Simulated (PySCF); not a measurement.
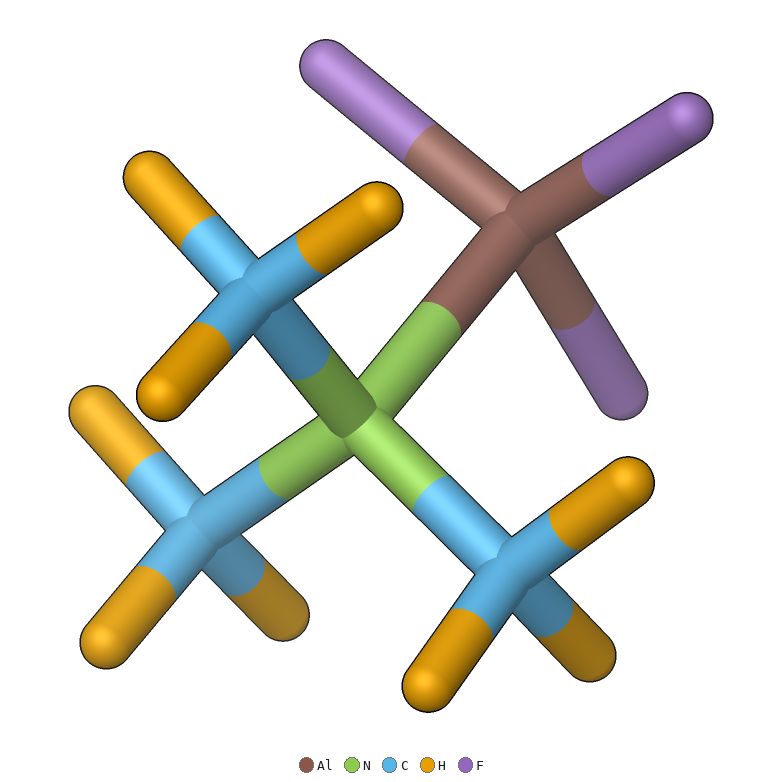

Source: calculation with PySCF.

Rendered structure (stick style).

Identify the structure.

It has 17 atoms: 3 carbon, 9 hydrogen, 1 aluminium, 3 fluorine and 1 nitrogen (C3H9AlF3N). Coordination: 1 Al tetrahedral; 1 N tetrahedral; 3 C tetrahedral.

Run time: the PBE0-D3(BJ)/def2-SVP geometry optimisation behind this (17 atoms in its input) took 4.8 min (wall time) on one thread of Intel Xeon at 2.7 GHz, with a peak memory of 0.67 GiB. The host was shared, so the time is rough.
